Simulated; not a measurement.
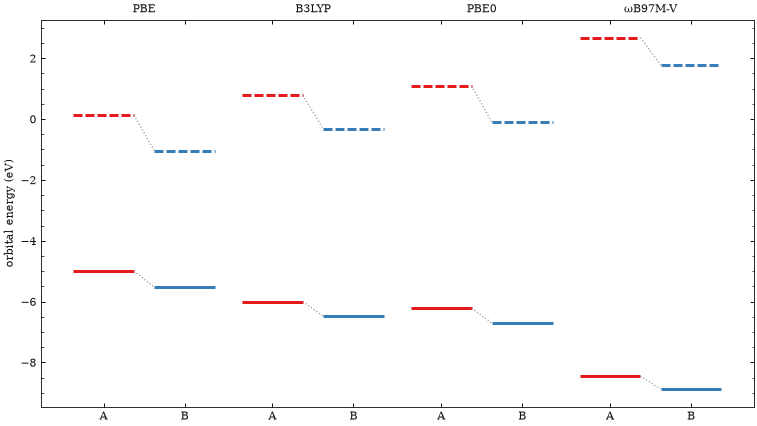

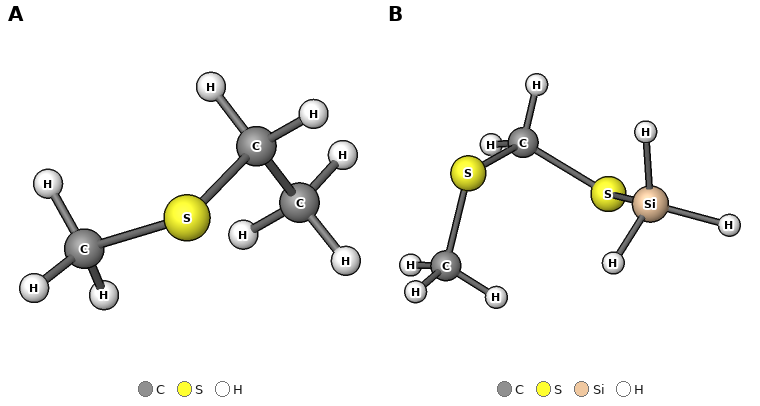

One change: A, C₃H₈S (SMILES CCSC), becomes B, C₂H₈S₂Si (SMILES CSCS[SiH3]). CH₃ on C is replaced by SiH₃S (bound through S). HOMO (solid) and LUMO (dashed) computed in def2-TZVPP at PBE0-D4/def2-TZVP geometries, both minima by their frequencies, gas phase. Empty levels above zero depend strongly on the basis.

What does the change do to HOMO and LUMO?

PBE: the HOMO falls by 0.52 eV, the LUMO falls by 1.18 eV, and the separation goes from 5.13 to 4.48 eV. B3LYP: the HOMO falls by 0.48 eV, the LUMO falls by 1.10 eV, and the separation goes from 6.79 to 6.16 eV. PBE0: the HOMO falls by 0.48 eV, the LUMO falls by 1.20 eV, and the separation goes from 7.31 to 6.60 eV. ωB97M-V: the HOMO falls by 0.42 eV, the LUMO falls by 0.91 eV, and the separation goes from 11.13 to 10.65 eV.

Do the functionals agree on the effect?

They agree on the direction for both levels; the HOMO shift lies between −0.52 and −0.42 eV and the LUMO shift between −1.20 and −0.91 eV, while the separations themselves differ by up to 6.2 eV between functionals.

Caveats: one conformer of each flexible molecule.
